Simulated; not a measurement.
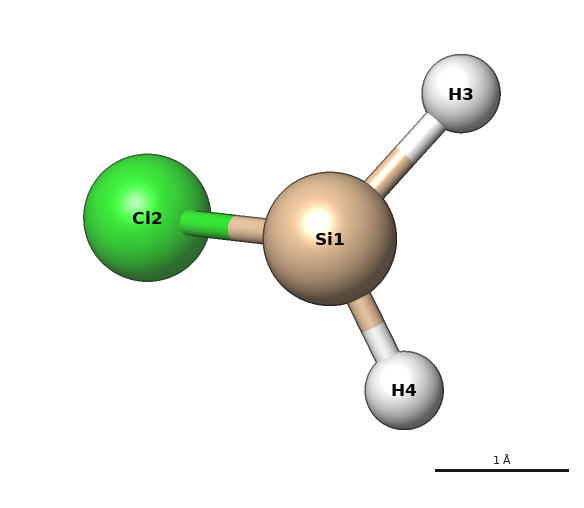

(Drawn from a calculation with the program.)

Orthographic view with a scale bar. Charge 0, doublet. Geometry: moved along internal coordinates away from the minimum.

Reconstruct the coordinates (Å) as seen: x to the right, y up, z towards the viewer, origin at the mean of the atomic positions.

```xyz
4
ClH2Si
Si  -0.04  -0.03   0.44
Cl  -1.42   0.13  -1.08
H    0.95   1.07   0.29
H    0.52  -1.17   0.35
```

The run behind this (4 atoms in its input) took 0.8 s of wall time on 2 threads (processor not recorded). The program was a development build.
